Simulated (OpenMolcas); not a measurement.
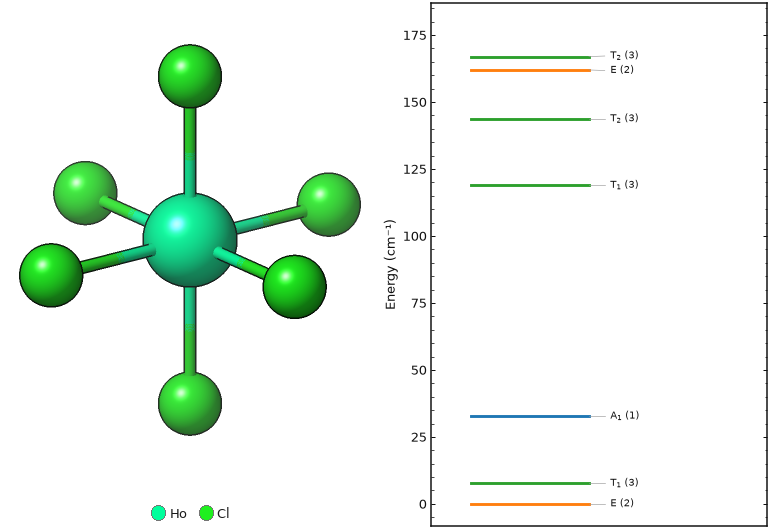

Ho³⁺ (4f¹⁰) as a dopant in Cs₂NaYCl₆, a cluster with its 6 nearest Cl⁻ at 2.619 Å (octahedron) embedded in model potentials and point charges; the geometry was set, not optimised, and its levels. Labels give the representation in O, Td, D4 or D3 as the site allows (double group for half-integer spin) where it could be assigned and, in brackets, the degeneracy; spin-free states, where drawn, share the zero of the spin-orbit levels. The calculation used state-averaged CASSCF, active space 10 electrons in the shell 4f, basis ANO-RCC-VDZP on all atoms, DKH2 scalar Hamiltonian, spin-orbit coupling by RASSI with atomic mean-field integrals (OpenMolcas).

Q: Give the ground level and the first gap.

A: The ground level is E, doubly degenerate, 94 % from states of spin multiplicity 5, effective J = 8.01, with |mJ| = 2 the largest share (50 %). Its principal g values are all close to zero. The next level lies at 7.7 cm⁻¹ (T₁). The lowest J multiplet spreads over 167 cm⁻¹. The active orbitals hold 100 % metal character (Löwdin), and the Mulliken charge of the metal is +1.77.

Known limits: high states of lower spin left out of the spin-orbit mixing; the geometry is set by hand, with no relaxation and no charge compensation; spin-free states above about 45,000 cm⁻¹ are left out of the spin-orbit step.

The OpenMolcas run behind this (15 atoms in its input) needed 2 min of wall time on one thread of Arm Neoverse V1. Command: `OMP_NUM_THREADS=1 MOLCAS_MEM=2457 MOLCAS_PROJECT=a pymolcas a.inp > a.log`. The host was shared, so the time is rough.
